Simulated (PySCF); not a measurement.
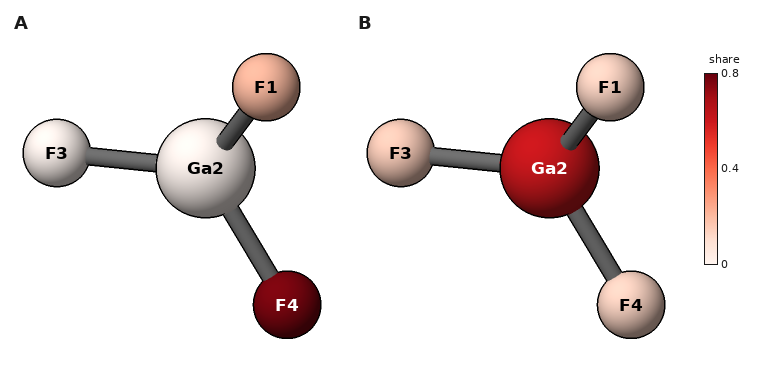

Each panel colours the atoms by their Löwdin share in one orbital (up to four of the largest shares; other atoms are shown as zero). Geometry: a frame of a GFN2-xTB molecular-dynamics simulation, not a minimum. Level of theory: PBE0/def2-SVPD (PySCF 2.14.0).

> The panels show the HOMO, LUMO, in some order. Which is which?

A: HOMO, −11.73 eV; F4 0.76, F1 0.20
B: LUMO, −2.85 eV; Ga2 0.60, F3 0.14, F1 0.13, F4 0.13

Cost: the TDDFT PBE0/def2-SVPD run behind this (4 atoms in its input) took 16 s of wall time on one thread (processor not recorded).
